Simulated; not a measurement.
# Atoms in NaLaS₂

NaLaS₂, tetragonal, space group P4̄m2 (No. 115), with a = 5.008 Å and c = 3.960 Å. Cell and atoms were relaxed with PBEsol.

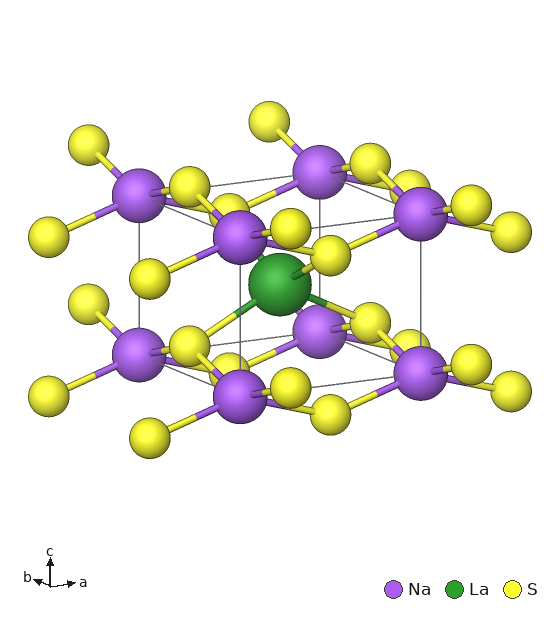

Thin lines mark the conventional cell. Atoms beyond the cell are drawn where they complete the neighbours of those inside.

Each Na has four S neighbours, 2.61 Å away. Around each La lie four S, 2.79 Å away. Each S is bound to two La and two Na. The bonds link all atoms into one three-dimensional net.

With 1 formula unit in a cell of 99.3 Å³ the density is 3.78 g/cm³. This arrangement was built for the calculation; it isn't taken from a measured crystal.

Cost of the run (cell relaxation, PBEsol, NaLaS2, 4 atoms, k-mesh 6×6×8, cutoff 420 eV): 5.5 s of wall time on 4 threads of Arm Neoverse V2, shared host.
